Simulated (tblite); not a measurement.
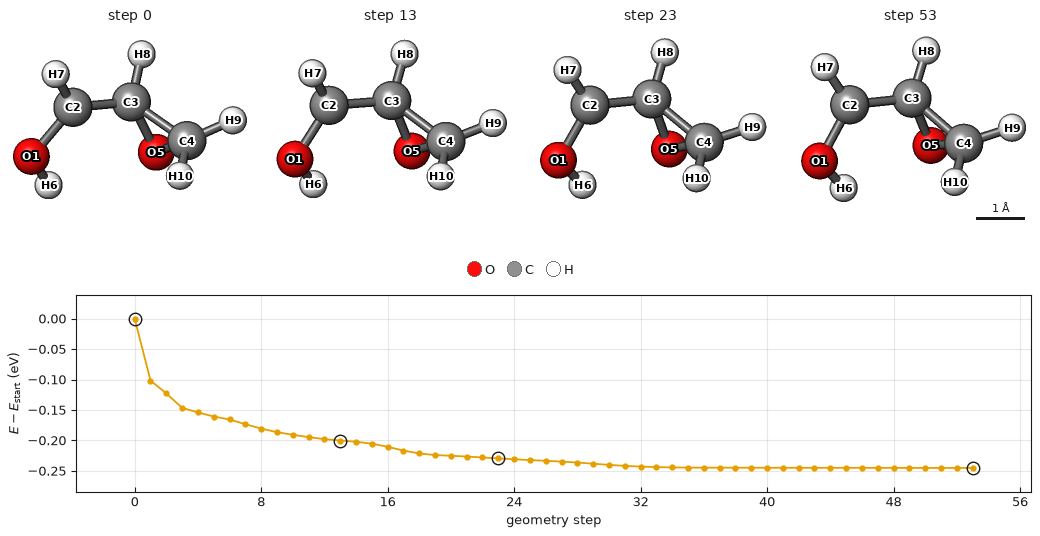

Frames of a relaxation of C₃H₅O₂ (multiplicity 2), marked on the history of the run. The picture is a ball-and-stick view, seen face on.

Theory: tblite, GFN2-xTB geometry optimisation, gas phase. 

Question: What happens along the run?

Answer: H7 moves most after the best rigid fit: 0.41 Å. Largest moves by element: H 0.41 Å, O 0.23 Å, C 0.13 Å. Among the contacts that change: C4–O5 1.449 → 1.400 Å, C3–O5 1.444 → 1.414 Å, O1–C2 1.385 → 1.359 Å, C3–C4 1.512 → 1.493 Å. Among the angles between lasting bonds that change: C2–C3–O5 122.4° → 116.4°, O1–C2–H7 112.4° → 116.1°, C2–C3–C4 118.8° → 122.0°. Groups turn about C2–C3 by about 25°. After 53 geometry steps the energy has fallen by 0.245 eV. The run took 0.17 s on 1 thread of Arm Neoverse V1, on a shared host. From step 0 to 13: O and H atoms move most (0.13 Å), energy −0.200 eV. From step 13 to 23: H6 moves most (0.21 Å), energy −0.029 eV. From step 23 to 53: H7 moves most (0.16 Å), energy −0.016 eV.
